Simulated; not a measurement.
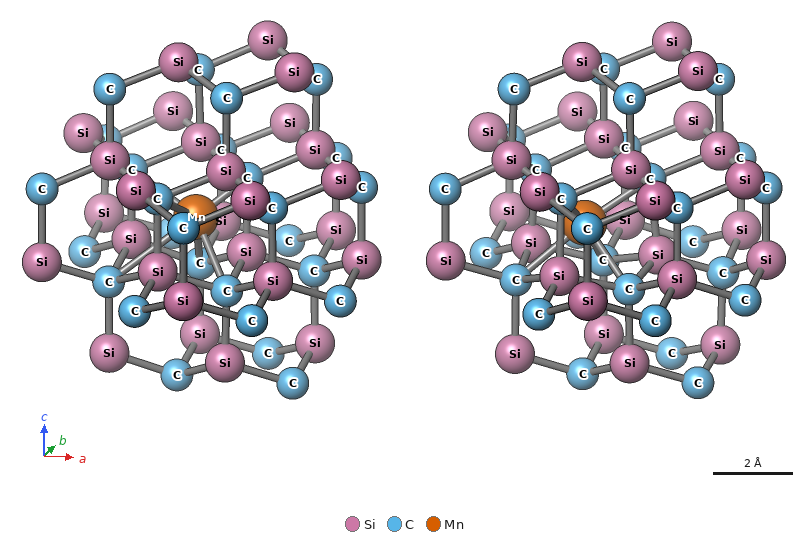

Two geometries of a defect cell of composition Si48C48Mn (cell charge +4), drawn at one scale. One is the start of a relaxation, the other its converged end. Style: ball-and-stick. Shown: the atoms within 5.0 Å of the atom that moves most (axes of the cell of the calculation (origin shifted)), slightly off an axis.

Method: DFT, PBEsol, PAW, plane waves. Settings: plane-wave cutoff 420 eV; k-point mesh 1 × 1 × 1; mesh shifted by (0.25, 0.25, 0.25); collinear spin; atoms relaxed in a fixed cell; force threshold 0.03 eV/Å; at most 80 steps.

> Which of the two is the end point?

The right one is the relaxed one. Over 6 geometry steps the energy falls by 8.300 eV per cell of the calculation. Largest force component: 19 eV/Å at the start, 0.023 eV/Å at the end. The largest move is that of the Mn atom, 0.43 Å roughly along [−2 −1 −1]. Largest moves by element: Mn 0.43 Å, Si 0.22 Å, C 0.14 Å. The cell stays as it was. Near-neighbour distances that change, for instance: C–Mn 2.766 → 2.269 Å, Mn–Si 1.645 → 2.142 Å, C–Mn 1.636 → 2.005 Å, Si–Si 3.063 → 3.415 Å. Bond angles that change, for instance: C–Mn–C 150.8° → 171.1°, C–Mn–C 151.9° → 170.8°, Si–C–Si 107.8° → 124.3°. Cost: 7.9 s on 1 × NVIDIA GB200 with 8 threads of Arm Neoverse-V2, peak memory 2 GiB.

Limits of the set-up: the cell is charged, on a uniform background, and energies carry no finite-size correction.
